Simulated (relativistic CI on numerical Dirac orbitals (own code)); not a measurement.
# Relativistic CI calculation for Ru⁶⁺

System: Ru⁶⁺.
Method: Dirac-Coulomb-Breit CI, KLI orbitals optimised for each configuration, model QED (radiative potential, 1s self-energy scaled to tabulated hydrogen-like ionisation energies), valence Slater integrals scaled by 0.8, one configuration in a parametric crystal field (relativistic CI on numerical Dirac orbitals, in-house).

Input:
```
atom Ru  Z=44  charge=6  electrons=38
nucleus A=102  rms_radius_fm=4.4809
hamiltonian dirac-coulomb  breit=on  qed=on  c_scale=1
orbitals kli  potential=per-configuration
slater_scale 0.8
correlation none
mixing on
configurations
  [Kr] 4d2
end
crystal_field D3d 10Dq=36850 Dsigma=50 Dtau=-120
```

Hardware: 1 CPU thread, shared host.

The program writes its results to a structured record and prints no log; tables and figures of this report are taken from that record.

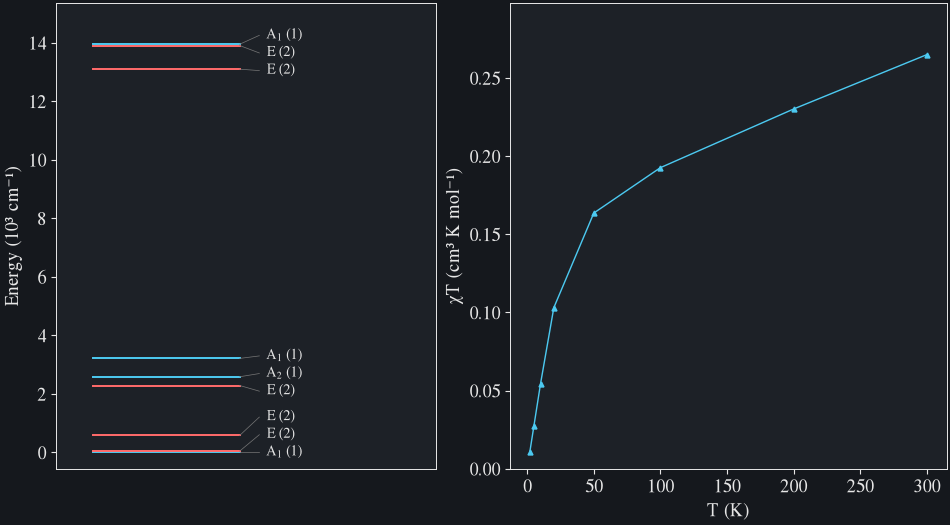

Fig. 1: Ru⁶⁺ (4d²) in a field of D3d symmetry with 10Dq = 36,850, Dσ = 50, Dτ = −120 cm⁻¹. Labels give the double-group representation and, in brackets, the degeneracy; the lowest 9 of 30 levels are drawn. One open-shell configuration in a parametric field without covalency; powder susceptibility by Van Vleck's formula. The ground level is A₁, a singlet, with total spin S = 0.99 (from expectation values). The next level lies at 44 cm⁻¹ (E). The field lowers the ground state by 25,200 cm⁻¹ against the free ion. χT is 0.0109 cm³ K mol⁻¹ at 2 K, 0.164 at 50 K and 0.265 at 300 K, an effective moment of 1.46 μB at room temperature.

Summary:

- outcome: converged
- levels computed: 30
